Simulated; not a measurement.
**SO+ (quartet): trial inputs and their diagnosis at distance O1–S2 = 1.643 Å**

2 inputs are run for SO+ (quartet) as typed; the log has to tell whether the result can be used and what must change.

Program: an electronic-structure code, Gaussian basis. Level of theory: the settings change from run to run. These are calculated values, not measurements.

29 further runs of the same task are left out: 5 for a known fault of the program, 18 that didn't finish, 6 set aside as unsound or not needed. Runs told in other sessions of the task aren't counted.

## 1. The geometry

The geometry derives from a PBE0/def2-TZVP stationary point (not a proven minimum). One bond is set to the value named and the two fragments are kept rigid.

2 atoms, charge 1, spin multiplicity 4.

Atoms are counted from 1 here; the program's logs count them from 0.

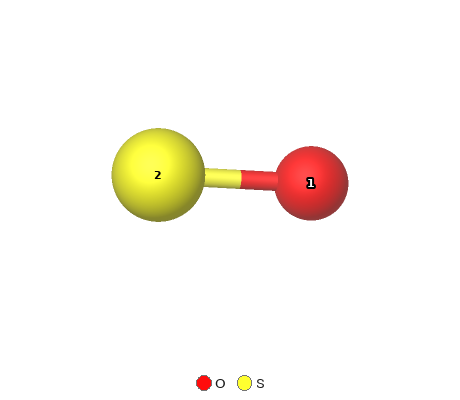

The geometry (oxygen red, sulfur yellow); atoms are numbered from 1 in the order of the file.

## 2. Try 1

Input file in.yaml:

```yaml
crystal:
  periodic: [false, false, false]
  atoms:
    - {symbol: O, position_ang: [0.000000, 0.000000, 0.000000]}
    - {symbol: S, position_ang: [0.000000, 0.000000, 1.642500]}
basis:
  gaussian: {orbitals: 6-31G, fitting: {mean_field: def2-universal-jkfit}}
total_charge: 1
magnetization: {spin_polarized: false, initial_magnetization: 3}
correlation: {method: sc_nevpt2, electrons: all}
scf: {lower_state_search: off}
```

The run is started by

```
$ dft run in.yaml --threads 1 --pin off --events-out ev --progress --plain --max-ram 2393MiB
```

Standard output:

```text
Error: this correlation method needs an active space: name one as the reference
```

Wall time 0.03 s (1 thread of Arm Neoverse V1, shared host).

Diagnosis: The run was refused. This method needs an active space and has none. To mend it, add an active_space block.

## 3. Try 2

Input file in.yaml:

```yaml
crystal:
  periodic: [false, false, false]
  atoms:
    - {symbol: O, position_ang: [0.000000, 0.000000, 0.000000]}
    - {symbol: S, position_ang: [0.000000, 0.000000, 1.642500]}
basis:
  gaussian: {orbitals: "6-31++G**"}
total_charge: 1
magnetization: {spin_polarized: false, initial_magnetization: 3}
correlation: {method: sc_nevpt2, electrons: all, active_space: {window: {electrons: 5, orbitals: 5}, places: [1, 2]}}
scf: {lower_state_search: light}
```

Launched as before.

Standard output:

```text
Error: invalid value for `correlation.active_space`: name one of window, places and ras
```

It took 0.03 s on 1 thread of Arm Neoverse V1, shared host.

Diagnosis: The run was refused. The active space is defined twice. To mend it, keep one definition.

## 4. Summary

```csv
try,level,ended,cause,time
1,'sc_nevpt2'/6-31G,refused,this method needs an active space and has none,0.03 s
2,"NEVPT2(5,5)/6-31++G**",refused,the active space is defined twice,0.03 s
```

2 refused.
